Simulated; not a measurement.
## AlH3ClF: geometry relaxation

The run: geometry relaxation of AlH3ClF. Method and program: RKS PBE/6-31G*.

The input holds or restrains some coordinates. It belongs to a series of runs on one base structure; here: pulled along the bonds that form and break, towards end B. Figures and captions count atoms from 1; the log counts them from 0 in places.

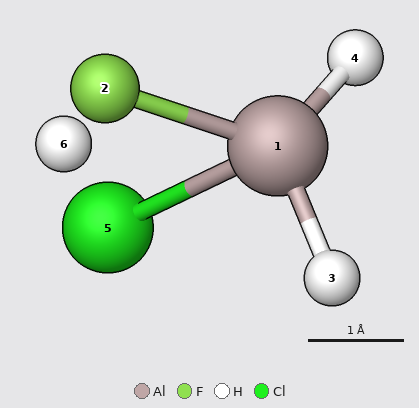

Figure 1. The structure as given in the input (ball-and-stick view, seen at a tilt; atoms are numbered from 1 in the order of the input). Sticks mark near contacts. Bond lengths as drawn: Al–Cl 2.53 Å, Al–F 2.04 Å and Al–H 1.56 Å.

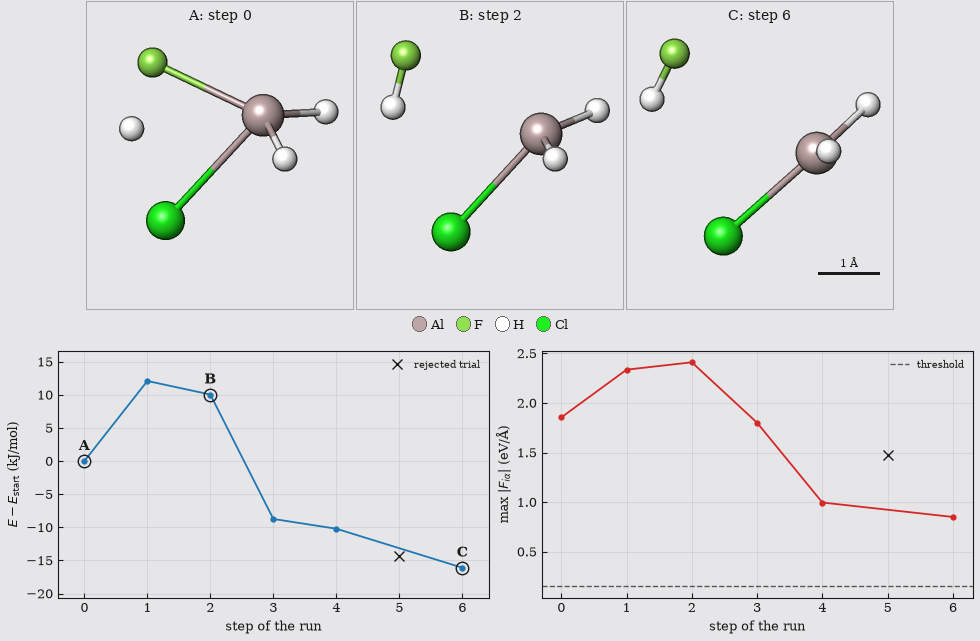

Figure 2. Frames of the restrained relaxation (ball-and-stick view, seen at a tilt) above the curves, on which the letters mark them (the first geometry is step 0 here and step 1 in the log).

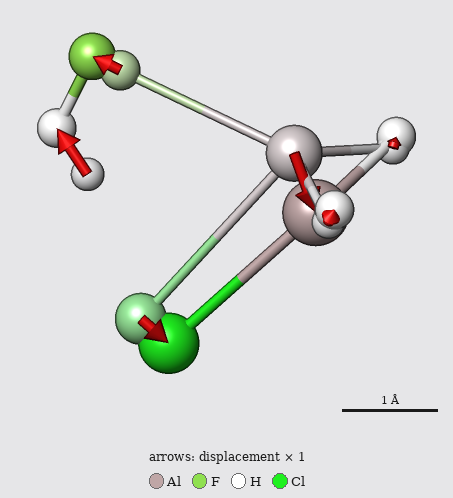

Figure 3. Start (faint) and end (solid) with the displacements as red arrows, at true length (ball-and-stick view, seen at a tilt). The two geometries are laid on each other by the best rigid fit. Al1 moves most after the best rigid fit: 0.67 Å. By element the largest moves are Al 0.67 Å, H 0.59 Å, Cl 0.39 Å, F 0.33 Å. Among the contacts that change: Al1–F2 2.040 → 2.872 Å, Al1–Cl5 2.530 → 2.211 Å, F2–H6 1.209 → 0.940 Å, Al1–H3 1.560 → 1.592 Å. New bonds form: F2–H6 (1.21 → 0.94 Å). Bonds break: Al1–F2 (2.04 → 2.87 Å). Among the angles that change: H3–Al1–Cl5 97.0° → 116.6°, H4–Al1–Cl5 101.2° → 116.5°, H3–Al1–H4 120.0° → 126.9°. The energy falls by 16.1 kJ/mol in 6 geometry steps. The largest force component goes from 1.9 to 0.85 eV/Å. The line search rejected the trial step at point 5 (counted from 0) and went back. (Atoms are counted from 1 in the order of the input.)

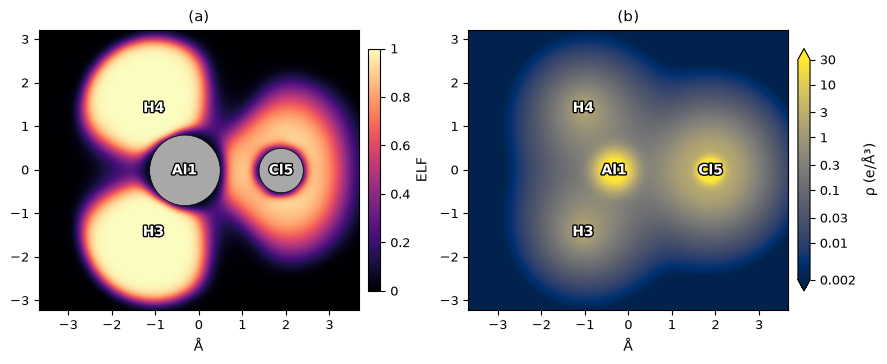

Figure 4. (a) electron localisation function; (b) total electron density on the plane of atoms H3, Al1 and Cl5. Grey discs, where drawn, cover atomic cores. Atoms in the plane: Al, H and Cl. Al–Cl (2.21 Å): ρ at the midpoint is about 0.6 e/Å³; the ELF peaks at about 0.90 in the valence shell of Cl, 0.9 Å from its nucleus, and is about 0.80 at the midpoint.

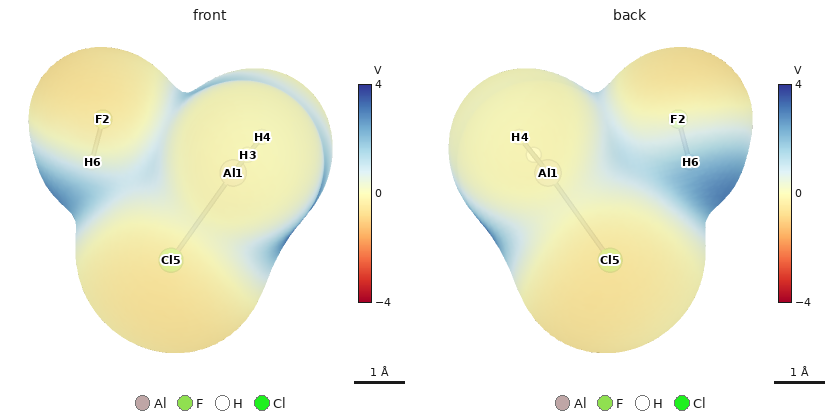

Figure 5. The molecular electrostatic potential painted on the density surface at 0.002 e/bohr³, seen face on and from behind; the colour scale runs from red (negative) to blue (positive).

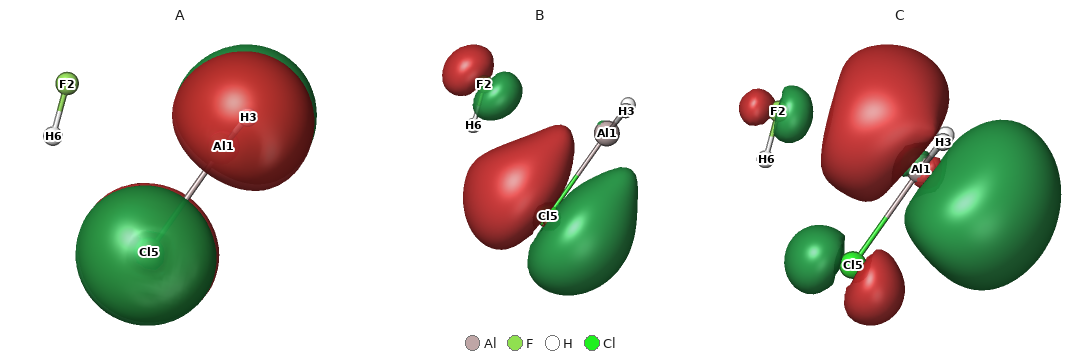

Figure 6. Three frontier orbitals at ±0.08 Å⁻³ᐟ² (green and red are the two phases). B is the HOMO−1 (−8.00 eV). A is the HOMO (−7.28 eV). By Hirshfeld shares it lies mainly on Cl5 (50 %), Al1 (20 %), H3 (15 %) and H4 (15 %). C is the LUMO (−2.19 eV). Its weight (Hirshfeld) is mainly on Al1 (75 %) and Cl5 (10 %). The HOMO–LUMO gap is 5.09 eV between the orbital energies.

The input and output of the run follow.

### Input file
```yaml
crystal:
  periodic: [false, false, false]
  atoms:
    - { symbol: Al, position_ang: [0.0, 0.0, 0.0] }
    - { symbol: F, position_ang: [0.0, 0.0, 2.04] }
    - { symbol: H, position_ang: [1.351, 0.0, -0.78] }
    - { symbol: H, position_ang: [-1.351, 0.0, -0.78] }
    - { symbol: Cl, position_ang: [0.1058, -2.3986, 0.7978] }
    - { symbol: H, position_ang: [0.053, -1.2022, 1.9224] }
basis:
  gaussian: { orbitals: "6-31G*" }
hamiltonian:
  xc: pbe
relax:
  f_tol: 0.15
  max_steps: 25
  restrain:
    - { distance: [0, 4], at: 2.23, k: 30.0 }
    - { distance: [5, 1], at: 0.92, k: 30.0 }
    - { distance: [0, 1], at: 2.89, k: 30.0 }
    - { distance: [5, 4], at: 2.57, k: 30.0 }
output:
  orbitals: {}
```

Launched with:
```bash
dft run input.yaml --threads 1 --pin off --max-ram 2048MiB --backend cpu --events-out ev --progress --plain --runs-dir out
```

### Log
```
The last accepted step is kept in [file] (removed where the run ends without a failure and the disk answers)
Engine: dft, x86_64-unknown-linux-gnu
Functional definition: PBE
  parameter kappa = 0.804
  parameter beta = 0.06672455060314922
  exchange = pbe_x(kappa = kappa, mu = beta*pi^2/3)
  correlation = pbe_c(beta = beta)
699 factors; their error is unknown
mean field evaluation 1: about -21871.8847 eV, gradient 2.9e1 eV
mean field evaluation 2: about -21869.3542 eV, gradient 5.2e1 eV
mean field evaluation 4: about -21873.6374 eV, gradient 2.5e0 eV
mean field evaluation 8: about -21873.6566 eV, gradient 2.5e-2 eV
mean field -21873.63349212 eV, -803.8412043543 hartree, gradient 7.9e-5 eV, S^2 0.000000; 0 other end points of the search recorded, 0 dependent functions left out
the calculation of the forces begins
reference -21873.63353477 eV, -803.8412059216 hartree; 21, 21 occupied and 38, 38 virtual orbitals, 699 factors
relax step   1: F+E_penalty+E_count = -21873.63349212 eV  Δ(F+E_penalty+E_count) = +0.000e0 eV  max|allowed force component| = 1.854e0 eV/Å  E_restraint = 26.33599328 eV  max|allowed force component, restraints' pulls added| = 2.931e1 eV/Å  Δτ_max = 0.0000 Å  (23 SCF iters, accepted)
  distance Al 0 - Cl 4 = 2.5300 Å
  distance H 5 - F 1 = 1.2091 Å
  distance Al 0 - F 1 = 2.0400 Å
  distance H 5 - Cl 4 = 1.6428 Å
these checks for a lower state are left out or cut short: starts, cluster_reference, orbital_swaps, neighbouring_geometries, increment
699 factors; their error is unknown
mean field evaluation 16: about -21872.8759 eV, gradient 1.2e1 eV
mean field -21873.50818803 eV, -803.8365995136 hartree, gradient 9.3e-6 eV, S^2 0.000000; 0 other end points of the search recorded, 0 dependent functions left out
the calculation of the forces begins
reference -21873.50823073 eV, -803.8366010828 hartree; 21, 21 occupied and 38, 38 virtual orbitals, 699 factors
relax step   2: F+E_penalty+E_count = -21873.50818803 eV  Δ(F+E_penalty+E_count) = +1.253e-1 eV  max|allowed force component| = 2.336e0 eV/Å  E_restraint = 11.22359141 eV  max|allowed force component, restraints' pulls added| = 1.784e1 eV/Å  Δτ_max = 0.1949 Å  (30 SCF iters, accepted)
  distance Al 0 - Cl 4 = 2.4551 Å
  distance H 5 - F 1 = 1.0632 Å
  distance Al 0 - F 1 = 2.3163 Å
  distance H 5 - Cl 4 = 1.9801 Å
these checks for a lower state are left out or cut short: starts, cluster_reference, orbital_swaps, neighbouring_geometries, increment
699 factors; their error is unknown
mean field -21873.52942675 eV, -803.8373800224 hartree, gradient 2.2e-5 eV, S^2 0.000000; 0 other end points of the search recorded, 0 dependent functions left out
the calculation of the forces begins
reference -21873.52946918 eV, -803.8373815816 hartree; 21, 21 occupied and 38, 38 virtual orbitals, 699 factors
relax step   3: F+E_penalty+E_count = -21873.52942675 eV  Δ(F+E_penalty+E_count) = -2.124e-2 eV  max|allowed force component| = 2.410e0 eV/Å  E_restraint = 2.60313433 eV  max|allowed force component, restraints' pulls added| = 8.057e0 eV/Å  Δτ_max = 0.1947 Å  (31 SCF iters, accepted)
  distance Al 0 - Cl 4 = 2.3438 Å
  distance H 5 - F 1 = 0.9270 Å
  distance Al 0 - F 1 = 2.5964 Å
  distance H 5 - Cl 4 = 2.2974 Å
these checks for a lower state are left out or cut short: starts, cluster_reference, orbital_swaps, neighbouring_geometries, increment
699 factors; their error is unknown
mean field evaluation 32: about -21873.5951 eV, gradient 5.4e0 eV
mean field -21873.72406774 eV, -803.8445329468 hartree, gradient 6.7e-6 eV, S^2 0.000000; 0 other end points of the search recorded, 0 dependent functions left out
the calculation of the forces begins
reference -21873.72410978 eV, -803.8445344919 hartree; 21, 21 occupied and 38, 38 virtual orbitals, 699 factors
relax step   4: F+E_penalty+E_count = -21873.72406774 eV  Δ(F+E_penalty+E_count) = -1.946e-1 eV  max|allowed force component| = 1.801e0 eV/Å  E_restraint = 0.06523073 eV  max|allowed force component, restraints' pulls added| = 1.747e0 eV/Å  Δτ_max = 0.1945 Å  (27 SCF iters, accepted)
  distance Al 0 - Cl 4 = 2.2200 Å
  distance H 5 - F 1 = 0.9223 Å
  distance Al 0 - F 1 = 2.8359 Å
  distance H 5 - Cl 4 = 2.5337 Å
these checks for a lower state are left out or cut short: starts, cluster_reference, orbital_swaps, neighbouring_geometries, increment
699 factors; their error is unknown
mean field -21873.73936403 eV, -803.8450950750 hartree, gradient 2.6e-5 eV, S^2 0.000000; 0 other end points of the search recorded, 0 dependent functions left out
the calculation of the forces begins
reference -21873.73940529 eV, -803.8450965913 hartree; 21, 21 occupied and 38, 38 virtual orbitals, 699 factors
relax step   5: F+E_penalty+E_count = -21873.73936403 eV  Δ(F+E_penalty+E_count) = -1.530e-2 eV  max|allowed force component| = 9.959e-1 eV/Å  E_restraint = 0.01604200 eV  max|allowed force component, restraints' pulls added| = 3.436e-1 eV/Å  Δτ_max = 0.1998 Å  (32 SCF iters, accepted)
  distance Al 0 - Cl 4 = 2.2151 Å
  distance H 5 - F 1 = 0.9399 Å
  distance Al 0 - F 1 = 2.8700 Å
  distance H 5 - Cl 4 = 2.5629 Å
these checks for a lower state are left out or cut short: starts, cluster_reference, orbital_swaps, neighbouring_geometries, increment
699 factors; their error is unknown
mean field -21873.78181613 eV, -803.8466551610 hartree, gradient 2.5e-5 eV, S^2 0.000000; 0 other end points of the search recorded, 0 dependent functions left out
the calculation of the forces begins
reference -21873.78185789 eV, -803.8466566954 hartree; 21, 21 occupied and 38, 38 virtual orbitals, 699 factors
relax step   6: F+E_penalty+E_count = -21873.78181613 eV  Δ(F+E_penalty+E_count) = -4.245e-2 eV  max|allowed force component| = 1.478e0 eV/Å  E_restraint = 0.07484199 eV  max|allowed force component, restraints' pulls added| = 3.222e0 eV/Å  Δτ_max = 0.1985 Å  (31 SCF iters, rejected (line search))
  distance Al 0 - Cl 4 = 2.2121 Å
  distance H 5 - F 1 = 0.9835 Å
  distance Al 0 - F 1 = 2.8648 Å
  distance H 5 - Cl 4 = 2.5683 Å
these checks for a lower state are left out or cut short: starts, cluster_reference, orbital_swaps, neighbouring_geometries, increment
699 factors; their error is unknown
mean field -21873.80033647 eV, -803.8473357711 hartree, gradient 1.2e-5 eV, S^2 0.000000; 0 other end points of the search recorded, 0 dependent functions left out
the calculation of the forces begins
reference -21873.80037787 eV, -803.8473372923 hartree; 21, 21 occupied and 38, 38 virtual orbitals, 699 factors
relax step   7: F+E_penalty+E_count = -21873.80033647 eV  Δ(F+E_penalty+E_count) = -6.097e-2 eV  max|allowed force component| = 8.501e-1 eV/Å  E_restraint = 0.01644116 eV  max|allowed force component, restraints' pulls added| = 1.119e-1 eV/Å  Δτ_max = 0.0992 Å  (25 SCF iters, accepted)
  distance Al 0 - Cl 4 = 2.2111 Å
  distance H 5 - F 1 = 0.9405 Å
  distance Al 0 - F 1 = 2.8724 Å
  distance H 5 - Cl 4 = 2.5673 Å
699 factors; their error is unknown
mean field evaluation 64: about -21871.8297 eV, gradient 3.2e1 eV
mean field -21873.80033647 eV, -803.8473357711 hartree, gradient 1.2e-5 eV, S^2 0.000000; 1 other end points of the search recorded, 0 dependent functions left out
the calculation of the forces begins
reference -21873.80037787 eV, -803.8473372923 hartree; 21, 21 occupied and 38, 38 virtual orbitals, 699 factors
Total energy: -21873.80037787 eV, -803.8473372923 hartree
Atom 0 at     0.028540    -0.492605    -0.460295 Å, force     0.041271    -0.344012     0.850136 eV/Å
Atom 1 at     0.050584     0.027772     2.364452 Å, force     0.009218     0.454963    -0.534120 eV/Å
Atom 2 at     1.430843     0.180748    -0.799027 Å, force     0.003463    -0.081607    -0.042915 eV/Å
Atom 3 at    -1.415936     0.107026    -0.759153 Å, force    -0.004867    -0.081200    -0.035367 eV/Å
Atom 4 at     0.091262    -2.516211     0.428469 Å, force    -0.037550     0.636528    -0.276504 eV/Å
Atom 5 at    -0.026493    -0.907530     2.425755 Å, force    -0.011535    -0.584671     0.038771 eV/Å
Dipole moment:    -0.037840     0.075885    -0.062185 e Å
```

### Trajectory as extended XYZ (Å, eV, eV/Å), 7 frames, from step=1 to step=7
```
6
Properties=species:S:1:pos:R:3:forces:R:3 step=1 energy=-21873.63349
Al    0.0000    0.0000    0.0000    0.0929  -1.8539   1.3951
F     0.0000    0.0000    2.0400    0.0237  -0.4190  -1.5610
H     1.3510    0.0000   -0.7800    0.5789   0.5379   0.1485
H    -1.3510    0.0000   -0.7800   -0.5961   0.4587   0.1791
Cl    0.1058   -2.3986    0.7978   -0.0836   0.8501   0.2751
H     0.0530   -1.2022    1.9224   -0.0158   0.4261  -0.4369
6
Properties=species:S:1:pos:R:3:forces:R:3 step=2 energy=-21873.50819
Al    0.0039   -0.1087   -0.1167    0.0383  -2.3356   1.5257
F     0.0003   -0.0044    2.1973    0.0685  -1.4454  -1.5425
H     1.3679    0.0061   -0.7859    1.0076   0.6305  -0.1111
H    -1.3669    0.0050   -0.7848   -0.9456   0.5299  -0.0354
Cl    0.1071   -2.4424    0.6387   -0.1161   1.4141   0.0749
H     0.0466   -1.0565    2.0517   -0.0527   1.2064   0.0884
6
Properties=species:S:1:pos:R:3:forces:R:3 step=3 energy=-21873.52943
Al    0.0073   -0.2364   -0.2456   -0.0080  -2.4102   1.2419
F     0.0009   -0.0120    2.3411   -0.0817   1.9117  -0.6862
H     1.3911    0.0190   -0.7912    1.1570   0.6999  -0.2201
H    -1.3880    0.0157   -0.7883   -1.0382   0.5698  -0.1242
Cl    0.1066   -2.4603    0.4875   -0.1228   1.3555  -0.0970
H     0.0410   -0.9268    2.1968    0.0936  -2.1266  -0.1144
6
Properties=species:S:1:pos:R:3:forces:R:3 step=4 energy=-21873.72407
Al    0.0101   -0.3860   -0.3697    0.0416  -1.1783   0.5792
F    -0.0003    0.0328    2.4351   -0.0686   1.5750  -0.5547
H     1.4409    0.0629   -0.7969    0.3401   0.3957  -0.0293
H    -1.4329    0.0492   -0.7891   -0.2989   0.2863   0.0211
Cl    0.1013   -2.4754    0.3750   -0.0932   0.7218  -0.0029
H     0.0397   -0.8842    2.3458    0.0789  -1.8006  -0.0133
6
Properties=species:S:1:pos:R:3:forces:R:3 step=5 energy=-21873.73936
Al    0.0283   -0.5548   -0.4750    0.1280  -0.0082   0.9959
F     0.1029    0.0418    2.3313    0.0321   0.4199  -0.5315
H     1.3987    0.2203   -0.7518    0.0146  -0.2619  -0.1174
H    -1.3922    0.1395   -0.7011   -0.0439  -0.2618  -0.0858
Cl    0.1112   -2.5698    0.4412   -0.0795   0.7243  -0.3687
H    -0.0900   -0.8777    2.3556   -0.0513  -0.6123   0.1075
6
Properties=species:S:1:pos:R:3:forces:R:3 step=6 energy=-21873.78182 accepted=F
Al    0.0243   -0.4600   -0.4314   -0.0586  -0.6455   0.7910
F    -0.0612    0.0560    2.3853    0.2983  -1.4782  -0.5447
H     1.4393    0.1297   -0.7951    0.1791   0.1019  -0.0309
H    -1.4123    0.0983   -0.7650   -0.1523   0.0701  -0.0512
Cl    0.0712   -2.5104    0.3973    0.0002   0.6654  -0.1469
H     0.0976   -0.9143    2.4092   -0.2668   1.2863  -0.0175
6
Properties=species:S:1:pos:R:3:forces:R:3 step=7 energy=-21873.80034
Al    0.0285   -0.4926   -0.4603    0.0413  -0.3440   0.8501
F     0.0506    0.0278    2.3645    0.0092   0.4550  -0.5341
H     1.4308    0.1807   -0.7990    0.0035  -0.0816  -0.0429
H    -1.4159    0.1070   -0.7592   -0.0049  -0.0812  -0.0354
Cl    0.0913   -2.5162    0.4285   -0.0376   0.6365  -0.2765
H    -0.0265   -0.9075    2.4258   -0.0115  -0.5847   0.0388
```

### Summary

- outcome: converged under the restraints of the input
- total energy: −21873.8004 eV
- mean-field energy: −21873.8004 eV
- largest force (length of the vector) at the end, held atoms and coordinates included: 0.918 eV/Å
- hardware: 1 thread of Intel Xeon @ 2.50GHz (Skylake/Cascade Lake), 64 GiB of memory available, shared host
- wall time: 21 s
- peak memory: 0.14 GiB
